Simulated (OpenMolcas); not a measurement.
# Single-point calculation of OF$_{2}$ (charge +1) (part 3 of 3)

OF$_{2}$ (oxygen difluoride), charge +1, multiplicity 2; SVWN5/cc-pVTZ, UKS (OpenMolcas 26.06). The geometry is that of the parent species in another charge or spin state. The geometry comes from this level: PBE0-D4/def2-TZVP.

Geometry of the input (Å):
```
F  0.9533  -0.3400  0.4883
O  0.0005  0.5639  0.0620
F  -0.9538  -0.2240  -0.5503
```

## What the program printed, continued
```
   26    0.8231    0.0000          4 F1     1s     ( 1.173),    37 O2     2px    (-1.991),    43 O2     2pz    (-1.084),    64 F3     1s     (-1.172),

   27    1.6739    0.0000          4 F1     1s     ( 1.710),    33 O2     1s     ( 1.747),    34 O2     1s     (-2.899),    40 O2     2py    ( 1.997),
                                  64 F3     1s     ( 1.711),

   28    1.8224    0.0000          6 F1     2px    (-0.428),     7 F1     2px    ( 0.716),     9 F1     2py    ( 0.601),    10 F1     2py    (-0.717),
                                  35 O2     2px    (-0.534),    36 O2     2px    ( 0.756),    42 O2     2pz    ( 0.412),    66 F3     2px    (-0.427),
                                  67 F3     2px    ( 0.713),    69 F3     2py    (-0.548),    70 F3     2py    ( 0.627),    73 F3     2pz    ( 0.462),

   29    1.1541    0.0000         34 O2     1s     ( 2.388),    40 O2     2py    (-1.353),

   30    1.4978    0.0000         33 O2     1s     (-1.976),    34 O2     1s     ( 2.284),

   31    2.1981    0.0000         35 O2     2px    (-0.735),    41 O2     2pz    ( 1.334),    42 O2     2pz    (-1.129),

   32    2.9938    0.0000          4 F1     1s     (-0.664),     7 F1     2px    ( 0.555),    34 O2     1s     ( 1.081),    38 O2     2py    (-0.839),
                                  39 O2     2py    ( 0.659),    64 F3     1s     (-0.664),    67 F3     2px    (-0.555),

   33    2.3024    0.0000          4 F1     1s     ( 0.612),     7 F1     2px    (-0.626),    10 F1     2py    ( 0.593),    35 O2     2px    (-0.963),
                                  36 O2     2px    ( 0.738),    41 O2     2pz    (-0.524),    64 F3     1s     (-0.612),    67 F3     2px    (-0.627),
                                  70 F3     2py    (-0.517),

   34    0.5625    0.0000          7 F1     2px    ( 0.497),    13 F1     2pz    (-0.902),    37 O2     2px    (-0.531),    42 O2     2pz    (-0.611),
                                  43 O2     2pz    ( 0.963),    67 F3     2px    ( 0.497),    73 F3     2pz    (-0.902),

   35    3.2921    0.0000          8 F1     2py    (-0.703),    33 O2     1s     (-1.044),    34 O2     1s     ( 0.977),    38 O2     2py    ( 0.746),
                                  39 O2     2py    (-0.546),    40 O2     2py    (-0.524),    68 F3     2py    (-0.707),

   36    3.5578    0.0000          5 F1     2px    ( 0.587),    11 F1     2pz    (-1.065),    12 F1     2pz    ( 0.955),    65 F3     2px    (-0.587),
                                  71 F3     2pz    ( 1.065),    72 F3     2pz    (-0.955),

   37    1.3805    0.0000         33 O2     1s     ( 1.393),    34 O2     1s     (-1.792),

   38    3.7876    0.0000          4 F1     1s     (-0.338),     5 F1     2px    ( 0.594),     6 F1     2px    (-0.491),     8 F1     2py    ( 0.440),
                                  10 F1     2py    (-0.448),    11 F1     2pz    ( 0.376),    27 F1     4f0    (-0.381),    37 O2     2px    ( 0.381),
                                  64 F3     1s     ( 0.343),    65 F3     2px    ( 0.593),    66 F3     2px    (-0.489),    68 F3     2py    (-0.510),
                                  70 F3     2py    ( 0.471),

   39    1.6115    0.0000         11 F1     2pz    (-0.467),    12 F1     2pz    ( 0.474),    49 O2     3d0    ( 0.632),    51 O2     3d1+   ( 0.469),
                                  53 O2     3d2+   (-0.374),    71 F3     2pz    ( 0.467),    72 F3     2pz    (-0.474),

   40    1.5739    0.0000         35 O2     2px    (-0.425),    41 O2     2pz    ( 0.770),    42 O2     2pz    (-0.678),    45 O2     3d2-   (-0.390),
                                  47 O2     3d1-   ( 0.699),

   41    2.0691    0.0000          3 F1     1s     (-2.180),     4 F1     1s     ( 3.309),    33 O2     1s     ( 2.489),    34 O2     1s     (-3.819),

   42    1.7834    0.0000          4 F1     1s     ( 2.413),    63 F3     1s     ( 2.905),    64 F3     1s     (-3.993),

   43    2.1343    0.0000          4 F1     1s     ( 0.540),    35 O2     2px    ( 0.873),    36 O2     2px    (-0.593),    37 O2     2px    (-0.774),
                                  41 O2     2pz    ( 0.470),    45 O2     3d2-   ( 0.624),    63 F3     1s     (-0.466),

   44    1.5616    0.0000         15 F1     3d2-   (-0.312),    17 F1     3d1-   ( 0.498),    19 F1     3d0    ( 0.327),    41 O2     2pz    (-0.296),
                                  42 O2     2pz    ( 0.299),    77 F3     3d1-   ( 0.556),

   45    6.4105    0.0000          2 F1     1s     (-0.890),     3 F1     1s     ( 1.446),     4 F1     1s     (-1.286),

   46    1.6212    0.0000         11 F1     2pz    ( 0.353),    12 F1     2pz    (-0.327),    15 F1     3d2-   (-0.261),    17 F1     3d1-   ( 0.371),
                                  19 F1     3d0    ( 0.437),    21 F1     3d1+   ( 0.240),    71 F3     2pz    (-0.353),    72 F3     2pz    ( 0.327),
                                  77 F3     3d1-   (-0.463),    79 F3     3d0    ( 0.277),    81 F3     3d1+   ( 0.290),    83 F3     3d2+   (-0.257),

   47    5.2035    0.0000         31 O2     1s     ( 0.658),    32 O2     1s     (-0.992),    33 O2     1s     ( 1.226),

   48    4.7328    0.0000          4 F1     1s     ( 1.478),     8 F1     2py    ( 1.589),     9 F1     2py    (-1.513),    34 O2     1s     (-2.215),
                                  64 F3     1s     ( 1.844),

   49    3.4316    0.0000         35 O2     2px    ( 2.054),    36 O2     2px    (-2.134),    41 O2     2pz    ( 1.105),    42 O2     2pz    (-1.146),

   50    3.3989    0.0000          4 F1     1s     (-0.739),     5 F1     2px    (-0.663),     6 F1     2px    ( 0.758),     9 F1     2py    (-0.540),
                                  35 O2     2px    ( 0.649),    36 O2     2px    (-0.507),    38 O2     2py    (-0.878),    39 O2     2py    ( 0.830),
                                  45 O2     3d2-   (-0.471),    69 F3     2py    ( 0.469),

   51    6.0371    0.0000          5 F1     2px    ( 1.128),     6 F1     2px    (-0.949),    11 F1     2pz    ( 0.580),    37 O2     2px    ( 0.654),
                                  45 O2     3d2-   (-0.795),    64 F3     1s     ( 0.956),    65 F3     2px    ( 0.922),    66 F3     2px    (-0.720),

   52    4.1991    0.0000          4 F1     1s     ( 1.218),    34 O2     1s     (-2.383),    64 F3     1s     ( 2.017),

   53    5.9993    0.0000          5 F1     2px    (-0.871),     6 F1     2px    ( 0.846),    11 F1     2pz    (-0.459),    12 F1     2pz    ( 0.448),
                                  30 F1     4f3+   ( 0.447),    90 F3     4f3+   ( 0.501),

   54    5.4473    0.0000          4 F1     1s     (-0.560),     5 F1     2px    (-0.526),     6 F1     2px    ( 0.567),    44 O2     3d2-   ( 0.851),
                                  45 O2     3d2-   (-0.609),    46 O2     3d1-   ( 0.458),    64 F3     1s     ( 0.510),

   55    8.0332    0.0000          3 F1     1s     (-1.463),     4 F1     1s     ( 2.454),    34 O2     1s     (-2.697),    64 F3     1s     ( 2.245),

   56    3.4072    0.0000          5 F1     2px    ( 0.496),     6 F1     2px    (-0.499),     8 F1     2py    ( 0.626),     9 F1     2py    (-0.729),
                                  38 O2     2py    ( 0.847),    39 O2     2py    (-0.867),    65 F3     2px    ( 0.969),    66 F3     2px    (-0.943),
                                  71 F3     2pz    ( 0.532),    72 F3     2pz    (-0.511),    83 F3     3d2+   ( 0.544),

   57    4.0353    0.0000          4 F1     1s     ( 0.728),     8 F1     2py    ( 0.429),    23 F1     3d2+   ( 0.463),    34 O2     1s     (-0.788),
                                  38 O2     2py    ( 0.686),    39 O2     2py    (-0.617),    40 O2     2py    ( 0.562),    53 O2     3d2+   ( 0.417),
                                  65 F3     2px    (-0.550),    66 F3     2px    ( 0.577),

   58    6.1535    0.0000         33 O2     1s     (-0.625),    34 O2     1s     ( 1.080),

   59    5.1644    0.0000          4 F1     1s     ( 2.022),    37 O2     2px    (-1.324),    63 F3     1s     ( 1.940),    64 F3     1s     (-2.510),

   60    3.2879    0.0000         38 O2     2py    (-1.556),    39 O2     2py    ( 1.477),    65 F3     2px    ( 0.986),    66 F3     2px    (-1.032),

   61    5.5894    0.0000          5 F1     2px    (-0.437),     6 F1     2px    ( 0.447),    25 F1     4f2-   ( 0.429),    39 O2     2py    (-0.419),
                                  68 F3     2py    ( 0.736),    69 F3     2py    (-0.792),    85 F3     4f2-   (-0.428),

   62    5.7373    0.0000          5 F1     2px    ( 0.588),     6 F1     2px    (-0.590),    11 F1     2pz    ( 0.312),    12 F1     2pz    (-0.312),
                                  24 F1     4f3-   ( 0.339),    29 F1     4f2+   ( 0.332),    35 O2     2px    ( 0.481),    36 O2     2px    (-0.402),
                                  60 O2     4f3+   (-0.301),    65 F3     2px    ( 0.380),    66 F3     2px    (-0.365),    84 F3     4f3-   (-0.406),

   63    7.4969    0.0000          2 F1     1s     (-1.004),     3 F1     1s     ( 1.404),     5 F1     2px    (-0.874),    32 O2     1s     ( 0.757),
                                  33 O2     1s     (-0.960),    38 O2     2py    ( 1.064),    39 O2     2py    (-0.822),    63 F3     1s     ( 1.102),
                                  65 F3     2px    ( 0.769),    68 F3     2py    ( 1.172),    69 F3     2py    (-1.025),

   64    5.9045    0.0000          3 F1     1s     (-1.128),     4 F1     1s     ( 1.636),    34 O2     1s     (-1.409),

   65    4.9437    0.0000          5 F1     2px    (-0.770),     6 F1     2px    ( 0.733),     8 F1     2py    (-1.245),     9 F1     2py    ( 1.344),
                                  34 O2     1s     (-0.675),    64 F3     1s     ( 0.705),    65 F3     2px    ( 0.762),    66 F3     2px    (-0.700),
                                  68 F3     2py    (-0.800),    69 F3     2py    ( 0.906),

   66    6.9549    0.0000          4 F1     1s     (-1.454),    37 O2     2px    ( 0.890),

   67    2.3017    0.0000         35 O2     2px    ( 0.736),    36 O2     2px    (-0.760),    41 O2     2pz    (-1.335),    42 O2     2pz    ( 1.379),

   68    7.3002    0.0000         35 O2     2px    ( 1.132),    36 O2     2px    (-0.753),    65 F3     2px    ( 0.909),    66 F3     2px    (-0.803),
                                  68 F3     2py    ( 1.374),    69 F3     2py    (-1.273),

   69    3.6400    0.0000          5 F1     2px    (-1.004),     6 F1     2px    ( 1.019),     8 F1     2py    ( 1.297),     9 F1     2py    (-1.276),
                                  38 O2     2py    ( 1.595),    39 O2     2py    (-1.591),

   70    2.3533    0.0000          5 F1     2px    (-0.452),     6 F1     2px    ( 0.442),    11 F1     2pz    ( 0.819),    12 F1     2pz    (-0.802),
                                  17 F1     3d1-   (-0.458),    49 O2     3d0    ( 0.476),    65 F3     2px    ( 0.452),    66 F3     2px    (-0.442),
                                  71 F3     2pz    (-0.819),    72 F3     2pz    ( 0.801),

   71    5.4055    0.0000          4 F1     1s     (-0.602),     5 F1     2px    ( 0.482),     6 F1     2px    (-0.453),    34 O2     1s     ( 0.808),
                                  40 O2     2py    (-0.494),    52 O2     3d2+   ( 0.894),    53 O2     3d2+   (-0.630),    64 F3     1s     (-0.685),
                                  65 F3     2px    (-0.476),    69 F3     2py    (-0.458),

   72    5.7586    0.0000          5 F1     2px    (-0.335),     6 F1     2px    ( 0.352),    11 F1     2pz    ( 0.607),    12 F1     2pz    (-0.639),
                                  26 F1     4f1-   (-0.322),    29 F1     4f2+   ( 0.362),    65 F3     2px    ( 0.335),    66 F3     2px    (-0.352),
                                  71 F3     2pz    (-0.607),    72 F3     2pz    ( 0.639),    87 F3     4f0    (-0.337),    89 F3     4f2+   (-0.387),

   73    4.1732    0.0000          5 F1     2px    (-0.523),     6 F1     2px    ( 0.542),    11 F1     2pz    ( 0.949),    12 F1     2pz    (-0.983),
                                  41 O2     2pz    ( 0.869),    42 O2     2pz    (-0.882),    58 O2     4f1+   (-0.665),    65 F3     2px    (-0.524),
                                  66 F3     2px    ( 0.542),    71 F3     2pz    ( 0.950),    72 F3     2pz    (-0.983),

   74    6.5025    0.0000         11 F1     2pz    ( 0.280),    12 F1     2pz    (-0.305),    24 F1     4f3-   (-0.282),    25 F1     4f2-   ( 0.317),
                                  26 F1     4f1-   ( 0.316),    28 F1     4f1+   (-0.184),    48 O2     3d0    (-0.251),    49 O2     3d0    ( 0.200),
                                  50 O2     3d1+   (-0.186),    54 O2     4f3-   ( 0.234),    55 O2     4f2-   (-0.237),    56 O2     4f1-   (-0.288),
                                  71 F3     2pz    (-0.280),    72 F3     2pz    ( 0.305),    84 F3     4f3-   (-0.269),    85 F3     4f2-   ( 0.241),
                                  86 F3     4f1-   ( 0.362),    88 F3     4f1+   ( 0.282),

   75    6.0679    0.0000         11 F1     2pz    ( 0.410),    12 F1     2pz    (-0.427),    28 F1     4f1+   (-0.506),    30 F1     4f3+   ( 0.256),
                                  71 F3     2pz    (-0.410),    72 F3     2pz    ( 0.427),    88 F3     4f1+   ( 0.454),    90 F3     4f3+   (-0.295),

   76    5.4795    0.0000         11 F1     2pz    (-0.450),    12 F1     2pz    ( 0.457),    48 O2     3d0    (-0.779),    49 O2     3d0    ( 0.523),
                                  50 O2     3d1+   (-0.578),    52 O2     3d2+   ( 0.461),    71 F3     2pz    ( 0.450),    72 F3     2pz    (-0.457),

   77    7.9875    0.0000         20 F1     3d1+   (-0.355),    22 F1     3d2+   (-0.668),    23 F1     3d2+   ( 0.498),    53 O2     3d2+   ( 0.500),
                                  68 F3     2py    ( 0.368),    69 F3     2py    (-0.363),    82 F3     3d2+   (-0.650),    83 F3     3d2+   ( 0.507),

   78    6.2362    0.0000         26 F1     4f1-   ( 0.392),    28 F1     4f1+   ( 0.426),    29 F1     4f2+   (-0.235),    41 O2     2pz    (-0.235),
                                  42 O2     2pz    ( 0.244),    84 F3     4f3-   ( 0.265),    85 F3     4f2-   (-0.313),    87 F3     4f0    (-0.300),
                                  88 F3     4f1+   ( 0.343),    89 F3     4f2+   (-0.274),

   79    5.5542    0.0000         44 O2     3d2-   ( 0.539),    46 O2     3d1-   (-0.966),    47 O2     3d1-   ( 0.586),

   80    4.3924    0.0000         42 O2     2pz    (-0.309),    57 O2     4f0    ( 0.418),    59 O2     4f2+   ( 0.599),    60 O2     4f3+   (-0.510),

   81    7.9671    0.0000         16 F1     3d1-   (-0.515),    17 F1     3d1-   ( 0.345),    18 F1     3d0    ( 0.330),    20 F1     3d1+   ( 0.339),
                                  22 F1     3d2+   (-0.299),    49 O2     3d0    (-0.263),    74 F3     3d2-   (-0.291),    76 F3     3d1-   ( 0.407),
                                  77 F3     3d1-   (-0.275),    78 F3     3d0    ( 0.506),    79 F3     3d0    (-0.331),    80 F3     3d1+   ( 0.282),

   82    4.5891    0.0000          5 F1     2px    ( 0.348),     6 F1     2px    (-0.339),    11 F1     2pz    (-0.631),    12 F1     2pz    ( 0.615),
                                  54 O2     4f3-   ( 0.454),    55 O2     4f2-   (-0.459),    56 O2     4f1-   (-0.558),    65 F3     2px    (-0.348),
                                  66 F3     2px    ( 0.339),    71 F3     2pz    ( 0.631),    72 F3     2pz    (-0.615),

   83    6.3867    0.0000         27 F1     4f0    ( 0.295),    28 F1     4f1+   ( 0.302),    29 F1     4f2+   ( 0.389),    30 F1     4f3+   (-0.330),
                                  86 F3     4f1-   (-0.279),    87 F3     4f0    ( 0.218),    88 F3     4f1+   ( 0.262),    89 F3     4f2+   ( 0.370),
                                  90 F3     4f3+   (-0.361),

--

++    Molecular properties:
      ---------------------

      Charge (e):
                      =    1.0000
      Dipole Moment (debye):
      Origin of the operator (angstrom)=   -0.0000   -0.0314   -0.0035
                   X=  5.9100E-04               Y=  6.0927E-01               Z=  6.7047E-02           Total=  6.1295E-01
      Center of Charge (angstrom)
                     X=    0.00009412               Y=    0.09547449               Z=    0.01050752
      Quadrupole Moment (debye*angstrom):
      Origin of the operator (angstrom)=   -0.0000   -0.0314   -0.0035
                  XX= -9.8916E+00              XY= -1.7727E-01              XZ=  1.5967E+00              YY= -1.1667E+01
                  YZ=  2.8919E-02              ZZ= -1.1940E+01
      In traceless form (debye*angstrom)
                  XX=  1.9119E+00              XY= -2.6590E-01              XZ=  2.3951E+00              YY= -7.5114E-01
                  YZ=  4.3378E-02              ZZ= -1.1607E+00
--

--- Stop Module: scf /rc=_RC_ALL_IS_WELL_ ---
--- Module scf spent 23 seconds ---

.##################.
.# Happy landing! #.
.##################.

    Timing: Wall=25.55 User=22.44 System=3.09
```

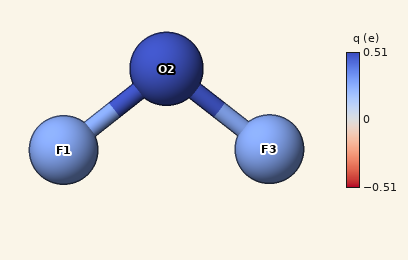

Mulliken charges, as the colour of each atom (ball-and-stick view, seen at a tilt; atoms are numbered from 1 in the order of the input). By element: F +0.26 and O +0.48 e.

## Key numbers

- outcome: converged
- total energy: −272.530518 hartree
- basis functions: 90
- ⟨S²⟩: 0.751
- wall time: 26 s
- peak memory: 0.49 GiB
